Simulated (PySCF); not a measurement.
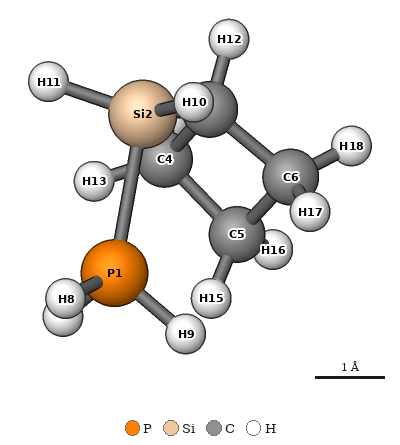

Fig. 1: The input geometry (ball-and-stick view, seen at a tilt; atoms are numbered from 1 in the order of the input). Bond lengths as drawn: C–C 1.53 to 1.55 Å, C–H 1.09 Å, C–Si 1.89 Å, H–P 1.38 Å, H–Si 1.46 Å and P–Si 2.37 Å.

**NMR shielding calculation, with input and output: C4H12PSi (charge +1)**

The run: NMR shielding calculation of C4H12PSi, charge +1. Method and program: GIAO revPBE/def2-SVP NMR shielding, non-relativistic, gas phase (PySCF 2.14.0).

The geometry comes from this level: GFN2-xTB. It belongs to a series of runs on one base structure; here: revPBE/def2-SVP; grid level 1; guess vsap. Figures and captions count atoms from 1; the log counts them from 0 in places.

Input file
```
{"job": {"kind": "nmr", "xc": "revPBE", "basis": "def2-SVP", "pop": true, "scf": {"guess": "vsap"}, "grid": 1}, "charge": 1, "multiplicity": 1}
P      2.007112     0.055806    -0.890532
Si     1.204397     0.206702     1.334199
C     -0.660391     0.057979     1.035510
C     -1.085134    -1.142682     0.152881
C     -1.413481    -0.176448    -0.992177
C     -1.225777     1.014706    -0.044357
H      1.806015    -1.087213    -1.629363
H      3.379302     0.139924    -0.998291
H      1.661647     1.004339    -1.825363
H      1.727774     1.529614     1.674202
H      1.892257    -0.951683     1.904348
H     -1.203531     0.108839     1.980424
H     -0.318818    -1.889340    -0.058926
H     -1.960319    -1.655297     0.543353
H     -0.687334    -0.203761    -1.807585
H     -2.408044    -0.280859    -1.416912
H     -0.560083     1.803513    -0.396667
H     -2.164352     1.472178     0.256978
```

The first line tells a small driver script what to run in PySCF; the rest is the geometry in Å.

Machine: 1 CPU thread, shared host.

Command:
```bash
OMP_NUM_THREADS=1 python <driver script> task.json out
```

Log
```
final grid: 63208 points
cycle   1  E = -768.7727900544  dE =  1.920e+01  |g| = 6.042e+00  |ddm| = 3.066e+01
cycle   2  E = -721.0968453244  dE =  4.768e+01  |g| = 1.139e+01  |ddm| = 4.809e+01
cycle   3  E = -773.6844789281  dE = -5.259e+01  |g| = 5.865e+00  |ddm| = 3.988e+01
cycle   4  E = -789.1318042959  dE = -1.545e+01  |g| = 1.424e+00  |ddm| = 1.072e+01
cycle   5  E = -789.2834682989  dE = -1.517e-01  |g| = 1.070e+00  |ddm| = 2.148e+00
cycle   6  E = -789.6233804359  dE = -3.399e-01  |g| = 4.908e-01  |ddm| = 1.403e+00
cycle   7  E = -789.6811280673  dE = -5.775e-02  |g| = 2.975e-01  |ddm| = 8.186e-01
cycle   8  E = -789.7040071524  dE = -2.288e-02  |g| = 8.551e-02  |ddm| = 4.958e-01
cycle   9  E = -789.7060251312  dE = -2.018e-03  |g| = 2.304e-02  |ddm| = 1.327e-01
cycle  10  E = -789.7061819335  dE = -1.568e-04  |g| = 7.156e-03  |ddm| = 4.555e-02
cycle  11  E = -789.7061966199  dE = -1.469e-05  |g| = 1.225e-03  |ddm| = 1.177e-02
cycle  12  E = -789.7061969890  dE = -3.691e-07  |g| = 4.676e-04  |ddm| = 2.177e-03
cycle  13  E = -789.7061970485  dE = -5.941e-08  |g| = 6.779e-05  |ddm| = 8.767e-04
cycle  14  E = -789.7061970500  dE = -1.553e-09  |g| = 1.186e-05  |ddm| = 1.481e-04
cycle  15  E = -789.7061970500  dE = -4.457e-11  |g| = 3.834e-06  |ddm| = 2.401e-05
converged SCF energy = -789.7061970500

GIAO shielding tensors (ppm)
atom      isotropic    diamagn.    paramagn.     s11        s22        s33       span
  0 P      558.570     968.485    -409.915    551.104    557.417    567.187     16.083
  1 Si     410.078     881.242    -471.164    340.295    414.347    475.592    135.297
  2 C      174.682     256.338     -81.656    161.264    173.859    188.922     27.658
  3 C      169.466     252.661     -83.195    153.828    164.084    190.486     36.657
  4 C      173.411     254.397     -80.985    161.077    170.283    188.874     27.798
  5 C      169.415     252.619     -83.204    153.753    164.032    190.460     36.707
  6 H       27.467      30.534      -3.068     22.773     24.915     34.712     11.940
  7 H       27.543      27.419       0.124     22.999     23.626     36.003     13.004
  8 H       27.462      30.529      -3.068     22.759     24.928     34.698     11.940
  9 H       26.403      28.964      -2.561     22.480     24.389     32.341      9.861
 10 H       26.397      28.960      -2.563     22.472     24.381     32.338      9.867
 11 H       28.836      29.938      -1.102     24.675     27.149     34.685     10.010
 12 H       30.086      33.822      -3.736     26.337     28.980     34.942      8.605
 13 H       28.758      29.176      -0.419     25.564     26.042     34.667      9.102
 14 H       30.346      35.185      -4.839     26.470     30.925     33.644      7.174
 15 H       29.298      28.490       0.808     25.463     26.275     36.157     10.694
 16 H       30.089      33.781      -3.692     26.345     28.976     34.945      8.600
 17 H       28.758      29.149      -0.391     25.565     26.043     34.665      9.100
```

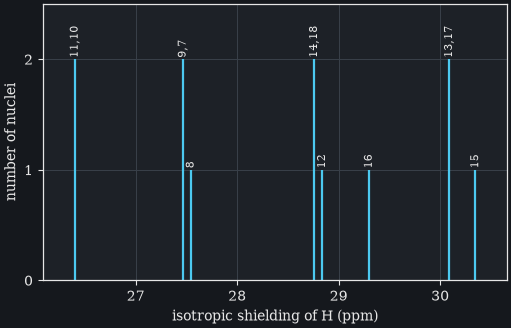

Fig. 2: Isotropic shieldings of the hydrogen nuclei in this fixed geometry, labelled by atom number; shielding grows to the right, so chemical shift grows to the left. The least shielded is H11 (26.4 ppm), the most shielded H15 (30.3 ppm).

Key numbers

```csv
quantity,value
outcome,converged
total energy,−789.706197 hartree
HOMO,−11.16 eV
LUMO,−6.12 eV
"isotropic shielding, P",558.6 ppm
"isotropic shielding, Si",410.1 ppm
"isotropic shielding, C",169.4 to 174.7 ppm
"isotropic shielding, H",26.4 to 30.3 ppm
wall time,62 s
peak memory,0.67 GiB
```

Remarks

Settings chosen away from the usual ones: revPBE/def2-SVP; grid level 1; guess vsap.

Hardware: one thread of Intel Xeon at 2.5 GHz. The machine was shared with other jobs.
